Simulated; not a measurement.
# 1T-SiO₂ bilayer from above and from the side

1T-SiO₂ bilayer; a = 2.688 Å in the plane. The picture shows the structure after relaxing cell and atoms with PBE with D3(BJ) dispersion.

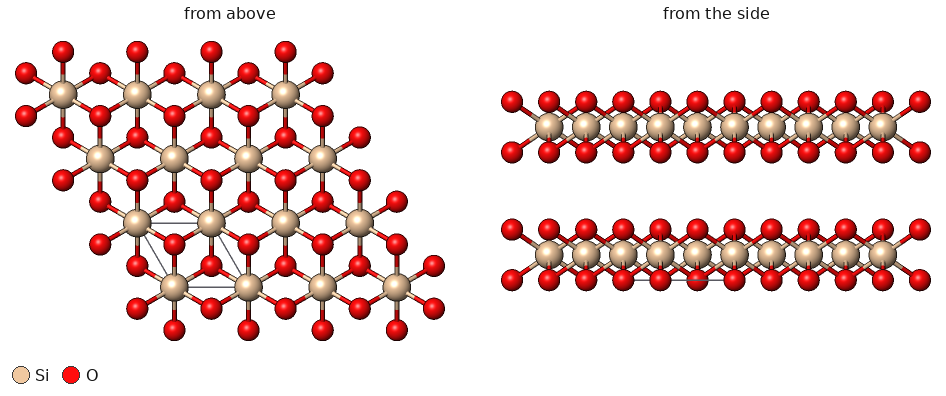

Two layers lie on one another. The gap between them, from the highest nuclei of one to the lowest of the next, measures 2.80 Å, and no bonds cross it. The closest atoms on its two sides are 3.20 Å apart. Each Si has six O neighbours, 1.80 Å away, at the corners of a distorted octahedron. Seen from above, the upper and lower neighbours of Si show at different places, turned by about 60°, which tells the octahedron from a prism.

Run time: 86 s on 4 threads of Arm Neoverse N1, shared host (cell relaxation, PBE-D3(BJ), SiO2, 6 atoms, k-mesh 18×18×1, cutoff 420 eV).
